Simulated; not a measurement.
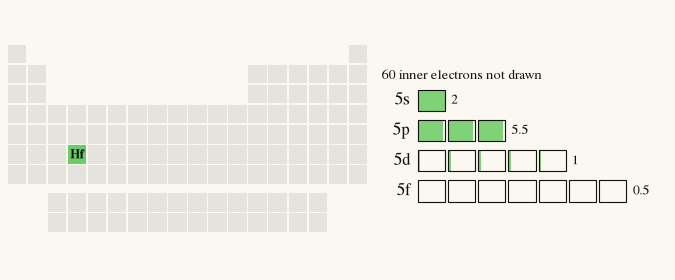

Fig. 1: Left, the place of hafnium in the periodic table; right, the outer shells as the input fills them: a box for each of the 2l + 1 orbitals, shaded by the share of the shell that is filled, with the electron count at the right.

**Hf³⁺: atomic calculation**

System: the hafnium ion Hf³⁺ in the configuration [Kr] 4d10 4f14 5s2 5p5.5 5d1 5f0.5 (5p: 3 up, 2.5 down, 5d: 1 up, 0 down, 5f: 0.5 up, 0 down).
Method: scalar-relativistic Kohn-Sham, OLYP, spin-polarised, spherical densities, finite nucleus (the in-house radial solver).

## The input
```
Z 72
configuration [Kr] 4d10 4f14 5s2 5p5.5 5d1 5f0.5
relativity scalar-relativistic
functional optx,lyp
spin polarised
nucleus finite rms 5.347 fm
c 137.035999084
```

Energies in input and log are in hartree, lengths in bohr (the nuclear radius in fm).

## The program's output
```
1s      1   1.0000       -2399.43972565
2s      1   1.0000        -411.59881856
2p      1   3.0000        -361.68708675
3s      1   1.0000         -94.72873035
3p      1   3.0000         -79.81026432
3d      1   5.0000         -62.15125672
4s      1   1.0000         -20.03518091
4p      1   3.0000         -15.13861294
4d      1   5.0000          -8.80905676
4f      1   7.0000          -1.82489442
5s      1   1.0000          -3.65758209
5p      1   3.0000          -2.47923978
5d      1   1.0000          -1.13037480
5f      1   0.5000          -0.39747710
1s      2   1.0000       -2399.43811393
2s      2   1.0000        -411.59605707
2p      2   3.0000        -361.68410788
3s      2   1.0000         -94.72746677
3p      2   3.0000         -79.80873353
3d      2   5.0000         -62.14906198
4s      2   1.0000         -20.03262462
4p      2   3.0000         -15.13612252
4d      2   5.0000          -8.80570756
4f      2   7.0000          -1.81459682
5s      2   1.0000          -3.61859946
5p      2   2.5000          -2.43062205
5d      2   0.0000          -1.09140025
5f      2   0.0000          -0.39847835
Etot -15079.058415895
Ekin 16516.018801944076
Encl -37112.96926544891
Eh 5830.237651036864
Exc -312.34560342702696
err 4.4084037691543e-09
it 17
```

## Slater integrals of the outer shells (hartree)

| integral | value |
| --- | --- |
| F0(5f,5f) | 0.2037 |
| F2(5f,5f) | 0.1086 |
| F4(5f,5f) | 0.0715 |
| F6(5f,5f) | 0.0525 |
| F0(5f,5d) | 0.2551 |
| F2(5f,5d) | 0.0760 |
| F4(5f,5d) | 0.0384 |
| G1(5f,5d) | 0.0571 |

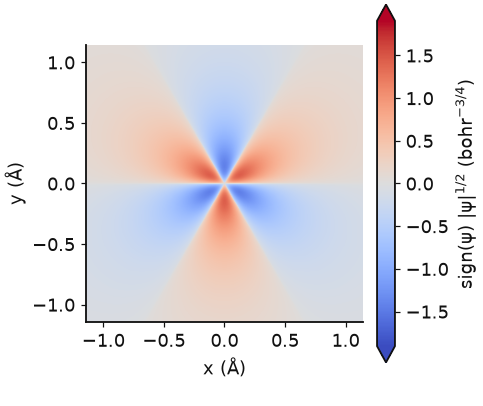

Fig. 2: One occupied orbital of down spin is shown. In the xy plane through the nucleus, the colour gives the signed square root of ψ. (1 bohr = 0.529 Å.) The radial function comes from the spherical calculation and is multiplied by a real spherical harmonic; the overall sign is chosen so that the largest lobe of P(r) is positive; at the scalar-relativistic level it is the large component. It is 4f(y(3x²−y²)) of down spin. It has three nodal planes that hold the z axis and no radial node. The maximum of P² lies at 0.454 bohr, ⟨r⟩ = 0.664 bohr, 90 % of the charge lies within 1.12 bohr, and the eigenvalue is −49.4 eV, with 7 electrons in the shell for this spin.

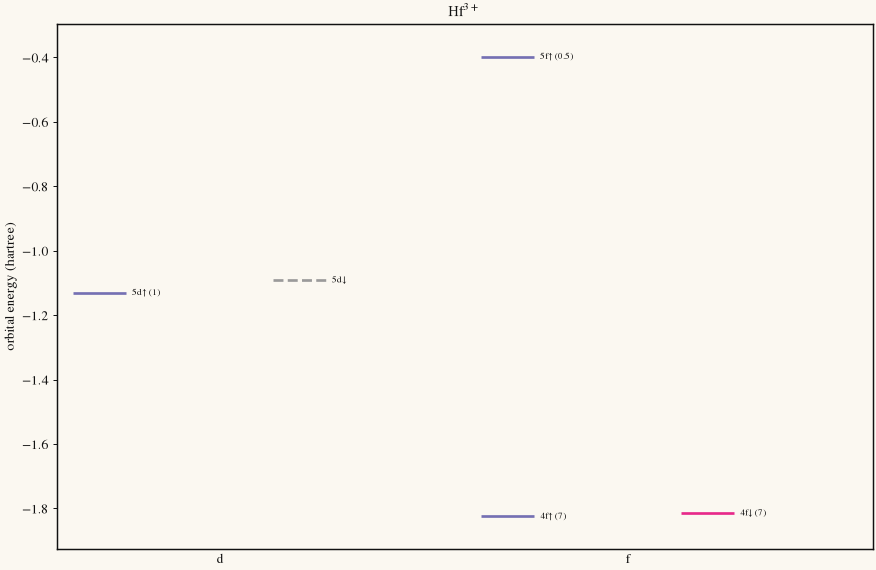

Fig. 3: The outer levels are drawn (occupations in brackets, up spins at the left of each column and down spins at the right, empty levels dashed). The highest occupied level is 5f up at −0.397 hartree. From the top down the occupied levels run 5f up (−0.397 hartree), 5d up (−1.13 hartree), 4f down (−1.81 hartree), 4f up (−1.82 hartree). The lowest empty level drawn is 5d down at −1.09 hartree. The largest exchange splitting (down less up) among the shells drawn in both spins is that of 5d, 0.0390 hartree. The order isn't aufbau: the empty 5d down level lies under the highest occupied one.

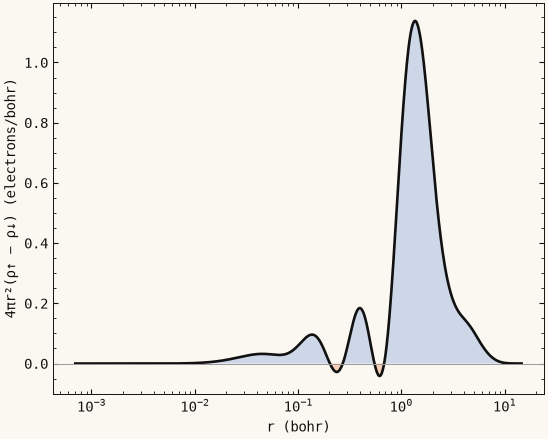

Fig. 4: The radial spin density. The curve integrates to 2 unpaired electrons, held by 5p (+0.5), 5d (+1) and 5f (+0.5). Its largest value, 1.14 electrons/bohr, lies near r = 1.3 bohr. Regions of the opposite sign hold 0.0048 electrons in all, from the polarisation of filled shells.

## Summary

| quantity | value |
| --- | --- |
| outcome | converged |
| total energy | −15079.0584 hartree |
| kinetic energy | 16516.0188 hartree |
| electron–nucleus energy | −37112.9693 hartree |
| Hartree energy | 5830.2377 hartree |
| exchange–correlation energy | −312.345603 hartree |
| radius at density 0.001 e/bohr³ | 3.69 bohr |
| SCF iterations | 17 |
| hardware | 1 CPU thread, shared host |

The run behind this took 0.23 s (wall time) on one thread (processor not recorded).
